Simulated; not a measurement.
# InSe: zone-centre modes as displacements

A single layer of InSe with a hexagonal cell, 5.3 Å from its lowest to its highest nuclei. Drawn are three of the zone-centre modes. The arrows give direction and relative size of each atom's displacement. Modes computed with PBEsol by linear response (a plane-wave cutoff of 420 eV and 9 × 9 × 1 k-points).

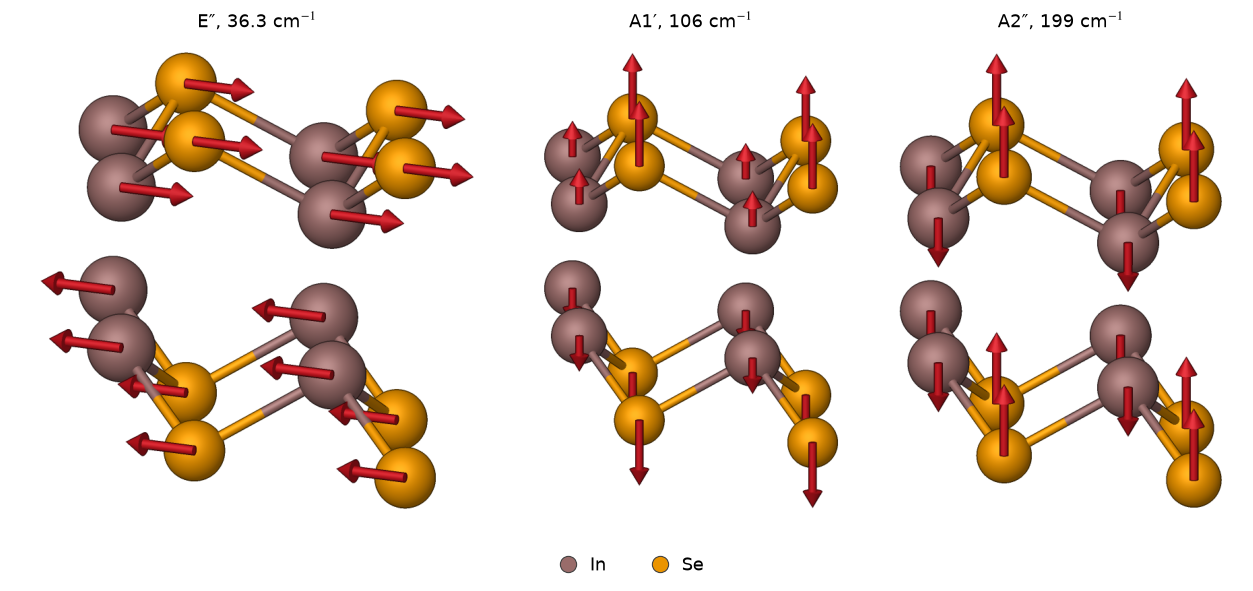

- The E″ mode at 36.3 cm⁻¹ is twofold, so the motion can also point elsewhere; in it In has 62 % of the kinetic energy.
- The A1′ mode at 106 cm⁻¹: Se has 70 % of the kinetic energy. It is seen in Raman scattering.
- The A2″ mode at 199 cm⁻¹: Se has 59 % of the kinetic energy.

Run time: 18 min on 8 threads of Arm Neoverse V2, shared host (DFPT phonons and Raman tensors, PBEsol, InSe, 4 atoms, k-mesh 9×9×1, cutoff 420 eV).
